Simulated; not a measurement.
# I(V) of Al(100) / 2 layers LiH / Al(100), part 2 of 2

How does Al(100) / 2 layers LiH / Al(100) conduct as the bias rises, and where does the voltage fall?

unnamed code; plane-wave DFT, PBE+D3(BJ), PAW files; relaxation of a short slab with its lowest layers held (the session's first sound run).

So far. Step 2 (Relaxing the junction's middle): The largest force component on a free atom ends at 0.0050 eV/Å, under the tolerance of 0.03, after 16 steps.

## Step 3: Under bias

r

This step: plane-wave DFT, PBE, PAW files; density and current solved under bias between two reservoirs (Landauer), middle relaxed in a short slab, bulk layers laid on.

System of this step: Al(100) / 2 layers LiH / Al(100). The cell holds 29 atoms: 25 Al, 2 H and 2 Li. Cell: a = 2.862 Å, b = 2.862 Å, c = 67.245 Å, α = 90.0°, β = 90.0°, γ = 90.0°. It derives from LiH and Al. Regions: left lead, 13 atoms (13 Al); barrier, 4 atoms (2 H and 2 Li); right lead, 12 atoms (12 Al). Vacuum lies along c.

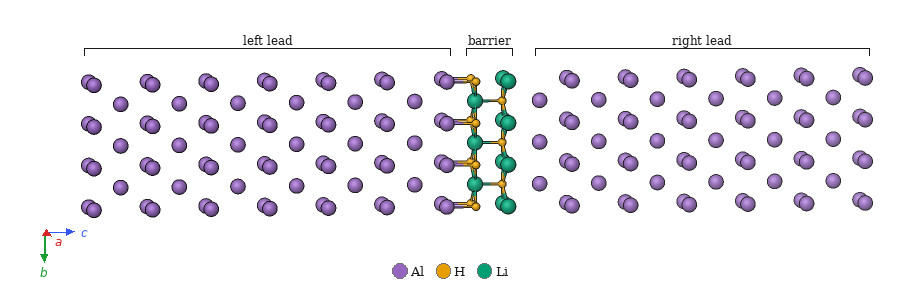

The cell of this step (aluminium purple, hydrogen orange, lithium teal). 1×3×1 cells are drawn. Some periodic images of atoms are drawn too.

Contents of input.yaml:

```yaml
crystal:
  lattice:
    - [2.862347037, 0.0, 0.0]
    - [0.0, 2.862347037, 0.0]
    - [0.0, 0.0, 67.2447484974]
  atoms:
    - { symbol: Al, position: [0.0, 0.0, 0.1040973482] }
    - { symbol: Al, position: [0.5, 0.5, 0.1341961298] }
    - { symbol: Al, position: [0.0, 0.0, 0.1642949115] }
    - { symbol: Al, position: [0.5, 0.5, 0.1943936931] }
    - { symbol: Al, position: [0.0, 0.0, 0.2244924747] }
    - { symbol: Al, position: [0.5, 0.5, 0.2545912563] }
    - { symbol: Al, position: [0.0, 0.0, 0.2846900379] }
    - { symbol: Al, position: [0.5, 0.5, 0.3147888195] }
    - { symbol: Al, position: [0.0, 0.0, 0.3448876012] }
    - { symbol: Al, position: [0.5, 0.5, 0.3749863828] }
    - { symbol: Al, position: [0.0, 0.0, 0.4050851644] }
    - { symbol: Al, position: [0.5, 0.5, 0.4361045692] }
    - { symbol: Al, position: [0.0, 0.0, 0.466457825] }
    - { symbol: H, position: [0.0, 0.0, 0.4962905054] }
    - { symbol: Li, position: [0.5, 0.5, 0.4979855189] }
    - { symbol: H, position: [0.5, 0.5, 0.5259449828] }
    - { symbol: Li, position: [0.0, 0.0, 0.5294376802] }
    - { symbol: Al, position: [0.5, 0.5, 0.5642660167] }
    - { symbol: Al, position: [0.0, 0.0, 0.5949148356] }
    - { symbol: Al, position: [0.5, 0.5, 0.6250136172] }
    - { symbol: Al, position: [0.0, 0.0, 0.6551123988] }
    - { symbol: Al, position: [0.5, 0.5, 0.6852111805] }
    - { symbol: Al, position: [0.0, 0.0, 0.7153099621] }
    - { symbol: Al, position: [0.5, 0.5, 0.7454087437] }
    - { symbol: Al, position: [0.0, 0.0, 0.7755075253] }
    - { symbol: Al, position: [0.5, 0.5, 0.8056063069] }
    - { symbol: Al, position: [0.0, 0.0, 0.8357050885] }
    - { symbol: Al, position: [0.5, 0.5, 0.8658038702] }
    - { symbol: Al, position: [0.0, 0.0, 0.8959026518] }
kpoints:
  mp_grid: { grid: [7, 7, 1] }
hamiltonian:
  xc: pbe
scf:
  occupations: { method: fermi_dirac, width: 0.1 }
  max_iter: 80
output:
  current_voltage:
    leads: [[4, 6], [23, 25]]
    bias: [0.25, 0.5, 1.0]
    kmesh: [18, 18]
    de: 0.036
    electrode_ends: [12, 17]
  write_potential: true
  write_density: true
  volumetric_format: npy
  elf: true
```

Launch:

```
$ dft run input.yaml --threads 8 --pin off --max-ram 14336MiB --backend cpu --events-out ev --progress --plain --runs-dir out
```

Numbers of over 12 decimals in the logs are rounded to 6 here.

The program printed:

```text
[...]
Crystal: 29 atoms, lattice volume = 550.938 Å³
Basis set: ecut = 420 eV, 10765 PW (Γ)
Bands: 71, of which v1, the nominal top of the filled ones, is band 42 counted from 1 (41 counted from 0)
Symmetry: 8 space group operations
[...]
k-points: 10 of 49
[...]
SCF iter   1: F=—  HF=-13878.969014 eV  |F-HF|=—  |Δ(HF+E_count)|=         —  Δρ=3.32e-3  dr2=2.24e1  ethr=1.77e-3  ⟨swp⟩=12.4  Hψ=4683  notcnv=0  defer=34
[...]
SCF iter   7: F=-13878.862420 eV  HF=-13878.862420 eV  |F-HF|=2.18e-8  |Δ(HF+E_count)|=   1.65e-9  Δρ=1.11e-6  dr2=3.42e-8  ethr=1.20e-10  ⟨swp⟩=31.1  Hψ=4064  notcnv=0
SCF 1 converged in 7 iterations: F = -13878.862420 eV  dr2 = 3.42e-8
[...]
bias +0 V, iteration  1: dr2 4.21e-2 eV, mean Fermi level 5.3542 eV
bias +0 V, iteration  2: dr2 6.66e-4 eV, mean Fermi level 5.3494 eV
bias +0 V, iteration  3: dr2 7.97e-5 eV, mean Fermi level 5.3490 eV
bias +0 V, iteration  4: dr2 4.36e-6 eV, mean Fermi level 5.3488 eV
bias +0 V, iteration  5: dr2 2.55e-7 eV, mean Fermi level 5.3486 eV
bias +0 V, iteration  6: dr2 8.72e-9 eV, mean Fermi level 5.3486 eV
bias +0.25 V, iteration  1: dr2 2.40e1 eV, mean Fermi level 5.3442 eV
bias +0.25 V, iteration  2: dr2 1.34e0 eV, mean Fermi level 5.3452 eV
bias +0.25 V, iteration  3: dr2 1.07e-2 eV, mean Fermi level 5.3451 eV
bias +0.25 V, iteration  4: dr2 3.72e-5 eV, mean Fermi level 5.3447 eV
bias +0.25 V, iteration  5: dr2 7.04e-6 eV, mean Fermi level 5.3447 eV
bias +0.25 V, iteration  6: dr2 9.70e-7 eV, mean Fermi level 5.3447 eV
bias +0.25 V, iteration  7: dr2 7.91e-8 eV, mean Fermi level 5.3447 eV
bias +0.5 V, iteration  1: dr2 7.57e-3 eV, mean Fermi level 5.3421 eV
bias +0.5 V, iteration  2: dr2 4.43e-4 eV, mean Fermi level 5.3424 eV
bias +0.5 V, iteration  3: dr2 1.53e-5 eV, mean Fermi level 5.3425 eV
bias +0.5 V, iteration  4: dr2 2.21e-7 eV, mean Fermi level 5.3425 eV
bias +0.5 V, iteration  5: dr2 6.32e-8 eV, mean Fermi level 5.3425 eV
bias +1 V, iteration  1: dr2 3.05e-2 eV, mean Fermi level 5.3398 eV
bias +1 V, iteration  2: dr2 3.02e-3 eV, mean Fermi level 5.3402 eV
bias +1 V, iteration  3: dr2 3.86e-5 eV, mean Fermi level 5.3405 eV
bias +1 V, iteration  4: dr2 1.19e-6 eV, mean Fermi level 5.3406 eV
bias +1 V, iteration  5: dr2 3.02e-7 eV, mean Fermi level 5.3406 eV
bias +1 V, iteration  6: dr2 2.64e-8 eV, mean Fermi level 5.3406 eV
transmission: 211 of 2035 steps passed
transmission: 407 of 2035 steps passed
[...]
transmission: 2035 of 2035 steps passed
[...]
SCF converged after 7 iterations
Free energy (F): -13878.862420 eV
[...]
Internal energy: -13878.550397 eV  (E = F + TS)
E sigma→0 (E₀):  -13878.706408 eV
Entropy (-TS):   -0.312023 eV (-10.759 meV/atom)
Fermi energy:    5.359405 eV
[...]
--- Band table (eV; the first three rows and the last of 10) ---
  k-point 0: bands = [... 38 lower, 8.7246, 9.4249, 9.4742, 10.3481, 10.3974, 10.6095, 10.6255, 10.7877, ... 25 higher]
  k-point 1: bands = [... 38 lower, 7.1638, 7.2758, 7.3445, 7.6537, 7.6699, 7.7603, 7.9371, 8.0717, ... 25 higher]
  k-point 2: bands = [... 38 lower, 4.3656, 4.5657, 4.7155, 4.9242, 5.1497, 5.4859, 5.8280, 6.0954, ... 25 higher]
  k-point 9: bands = [... 38 lower, 4.5252, 4.7198, 4.7671, 4.7933, 5.1653, 5.2092, 5.2545, 5.4068, ... 25 higher]
--- Current–voltage curve ---
  leads      : [4, 6] from 7.00 to 27.24 and [23, 25] from 40.00 to 60.24 Å, reservoirs outside 19.88 and 47.36
  electrodes : end at 31.37 and 37.94 Å
  density    : 124 bands, filled at a thermal energy of 1.000e-1 eV; current at 300 K
  bias (V)   current (A)   every other point   every other energy   edges, levels   drop (V)   electrons moved   misfit (meV)   iterations
        +0      0.0000e0            0.0000e0             0.0000e0        0.0000e0     +0.000            0.00e0           22.3   6
     +0.25     1.9491e-6           2.0105e-6            1.9603e-6      6.2958e-11     +0.220           3.60e-3           22.6   7
      +0.5     4.1701e-6           4.2185e-6            4.1772e-6       3.8368e-9     +0.450           7.09e-3           25.2   5
        +1     9.5940e-6           8.3217e-6            9.6231e-6      2.4907e-10     +0.912           1.41e-2           34.8   6
  At 0 V the conductance is 7.9985e-6 S, 9.7626e13 S/m².
```

Run time: 3.9 min. Hardware: 8 threads of Arm Neoverse V1, shared host; peak memory 2.9 GiB.

This step gave:

```yaml
free_energy: -13878.8624 eV
energy_at_zero_smearing: -13878.7064 eV
fermi_energy: 5.359 eV
conductance_at_0_v: 9.76e13 S/m²
conductance_at_0_v_per_cell: 0.1032 G₀
current_at_0p25_v: 1.95e-6 A
voltage_drop_at_0p25_v: 0.2205 V
current_at_0p5_v: 4.17e-6 A
voltage_drop_at_0p5_v: 0.4498 V
current_at_1_v: 9.59e-6 A
voltage_drop_at_1_v: 0.9124 V
cell_area: 8.193 Å²
i_v_at_the_lowest_positive_bias_per_cell: 0.1006 G₀
```

Cell area 8.193 Å². The current through one cell, I by bias:

```csv
bias (V),"current through one cell, I (μA)"
0.000,0
0.250,1.95
0.500,4.17
1.000,9.59
```

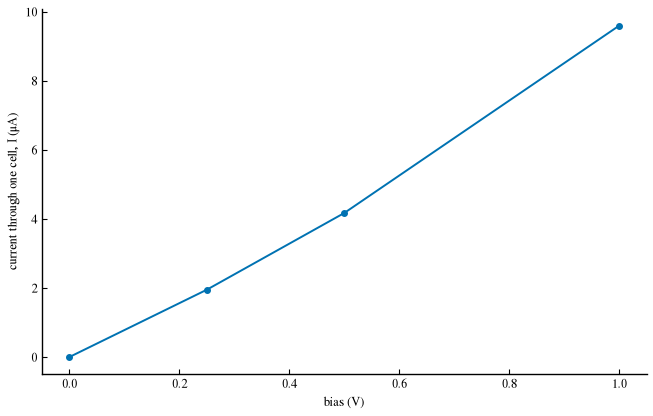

Current through one cell, I against bias.

Curves for up to five of the biases; the window between the two Fermi levels is ±V/2. Transmission per spin, zone mean against energy, zero at the mean Fermi level; read off at these points:

```csv
energy (eV),0 V,0.25 V,0.5 V,1 V
-0.60,-,-,-,0.0504
-0.40,-,-,0.0845,0.0992
-0.20,0.0901,0.0962,0.110,0.113
0.00,0.103,0.0958,0.102,0.145
0.14,0.120,0.121,0.105,0.134
0.20,0.119,0.121,0.115,0.129
0.29,-,0.120,0.148,0.140
0.40,-,-,0.130,0.138
0.60,-,-,-,0.147
0.65,-,-,-,0.172
```

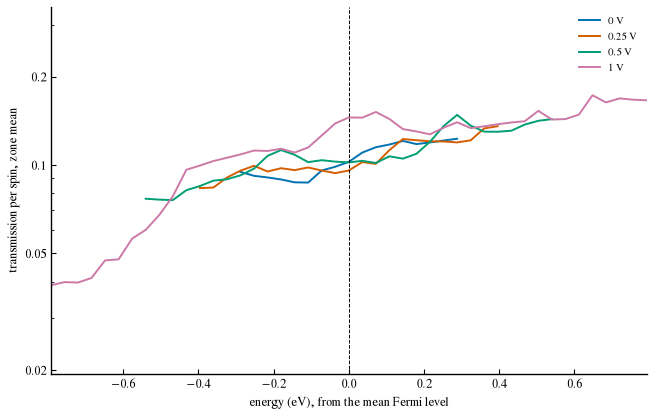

Transmission per spin, zone mean against energy.

The open channels of the leads at 0 V, zone mean by energy, zero at the Fermi level:

```csv
energy (eV),channels left,channels right
-0.288,1.53,1.53
-0.252,1.53,1.53
-0.216,1.53,1.56
-0.180,1.55,1.55
-0.144,1.55,1.58
-0.108,1.58,1.58
-0.072,1.56,1.56
-0.036,1.66,1.68
0.000,1.71,1.71
0.036,1.73,1.73
0.072,1.71,1.69
0.108,1.71,1.71
0.144,1.71,1.71
0.180,1.68,1.68
0.216,1.70,1.75
0.252,1.77,1.77
0.288,1.80,1.80
```

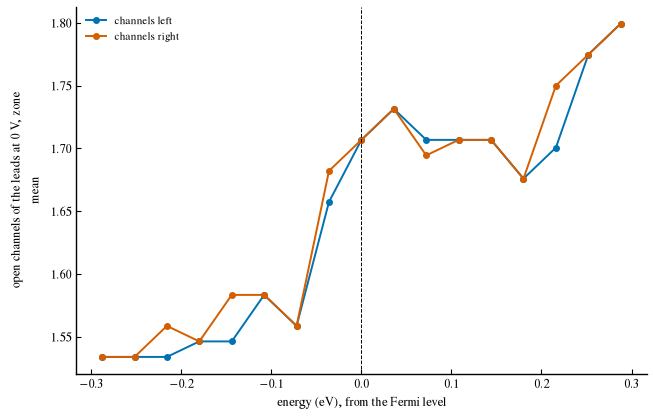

Open channels of the leads at 0 V, zone mean against energy.

Hartree potential energy less that at 0 V, planar mean against z:

```csv
z (Å),0.25 V (eV),0.5 V (eV),1 V (eV)
0,-0.00583,-0.0151,-0.0323
5,0.108,0.216,0.436
10,0.119,0.240,0.485
15,0.115,0.231,0.465
20,0.110,0.224,0.451
25,0.108,0.221,0.444
30,0.109,0.217,0.430
35,-0.0266,-0.0552,-0.119
40,-0.114,-0.229,-0.461
45,-0.109,-0.226,-0.463
50,-0.117,-0.234,-0.468
55,-0.129,-0.255,-0.504
60,-0.128,-0.253,-0.499
65,-0.0577,-0.120,-0.247
```

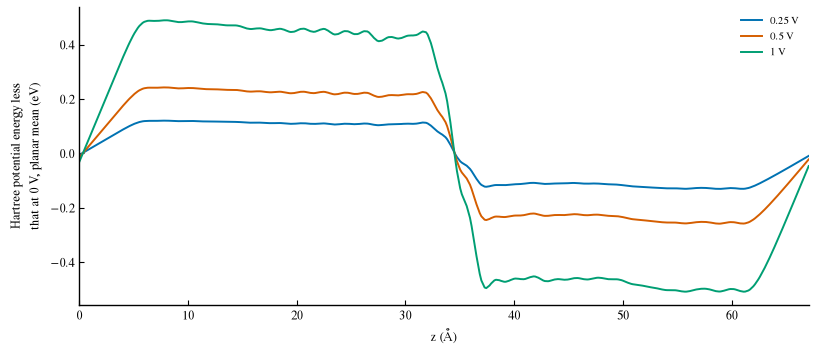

Hartree potential energy less that at 0 V, planar mean, plotted against z.

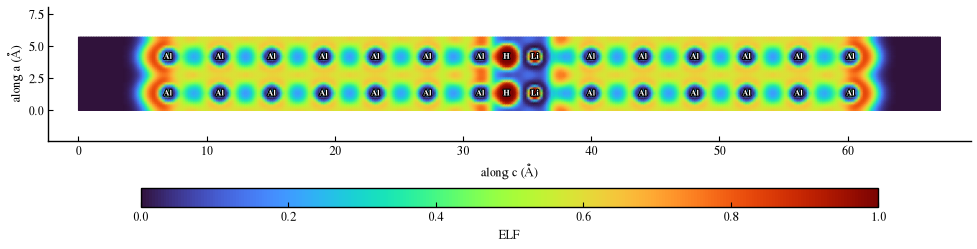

ELF in the ca plane at fractional y = 0.000, with atoms of Al and H and Li within 0.2 Å of it. It is the smooth field of the valence electrons, not physical close to the nuclei. The map starts off the cell's origin, so that atoms lie inside it.

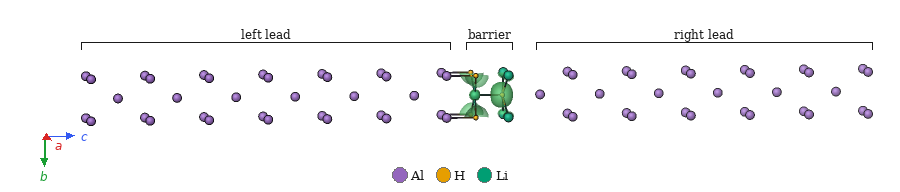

Surface of ELF = 0.85.

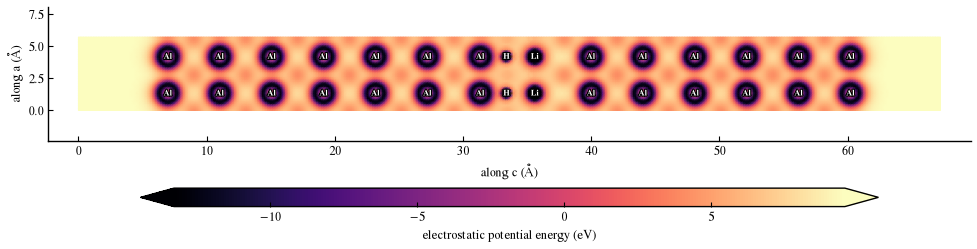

Electrostatic potential energy in the ca plane at fractional y = 0.000, with atoms of Al and H and Li within 0.2 Å of it. With pseudopotentials it is smooth inside the atoms' cores, unlike the true potential. The map starts off the cell's origin, so that atoms lie inside it.

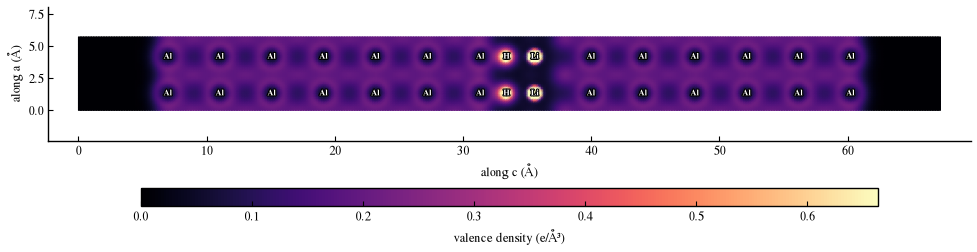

Valence density in the ca plane at fractional y = 0.000, with atoms of Al and H and Li within 0.2 Å of it. It is the smooth field of the valence electrons, not physical close to the nuclei. The map starts off the cell's origin, so that atoms lie inside it.

The biased cycles converged, and the potential of a lead differs from one period to the next by at most 35 meV, within some hundredths of an eV as wanted.

By hand: at 1 V the transmission averages 0.124 per spin between −V/2 and V/2, so I ≈ G0 T V = 7.748×10⁻⁵ S × 0.124 × 1 V = 9.6e-6 A, against 9.6e-6 A from the program's sum.

## Step 4: Slope of the curve

p

This step: plane-wave DFT, PBE, PAW files; density and current solved under bias between two reservoirs (Landauer), differences of the sweep.

The dI/dV by differences by bias:

```csv
bias (V),dI/dV by differences (G0 a cell)
0.125,0.101
0.375,0.115
0.750,0.140
```

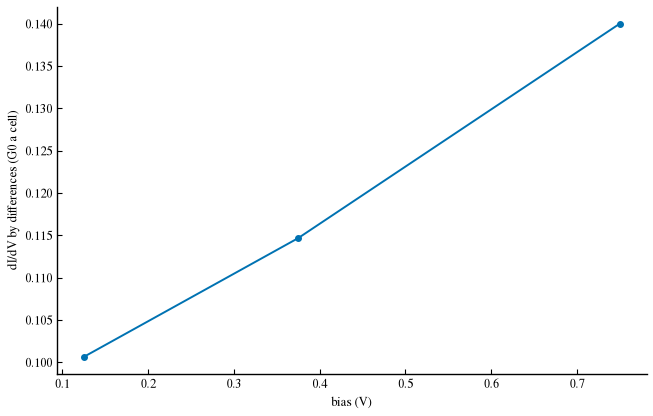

dI/dV by differences against bias.

## Step 5: What came out

```json
{
  "conductance at 0 V": "9.8e13 S/m²",
  "current density at 0.25 V": "2.38e13 A/m²",
  "current density at 0.5 V": "5.09e13 A/m²",
  "current density at 1 V": "1.17e14 A/m²",
  "voltage drop at 1 V": "0.912 V"
}
```

The junction passes 1.2e14 A/m² at 1 V and has a conductance of 9.8e13 S/m² at 0 V. With 0.10 G0 per surface cell the junction lies between tunnelling and contact. 91.2 % of the bias falls between the cuts in the two leads at 1 V, the rest at the reservoirs. I/V changes by a factor of 1.2 from 0.25 to 1 V: the curve is superlinear. On every other k-point the current differs by up to 13 % (at 1 V), so the mesh isn't converged. So thin a layer is no tunnel barrier yet. The LiH is strained by -0.86 % in plane.

[Logs are printed without paths, hosts, clocks, repeated set-up lines and the standing remarks that a program may print on its own settings, such as how far it seeks lower states.]

[Hosts, paths, dates, database ids (printed as entryN), source tags and the programs' standing remarks are cut or masked in the printed files.]
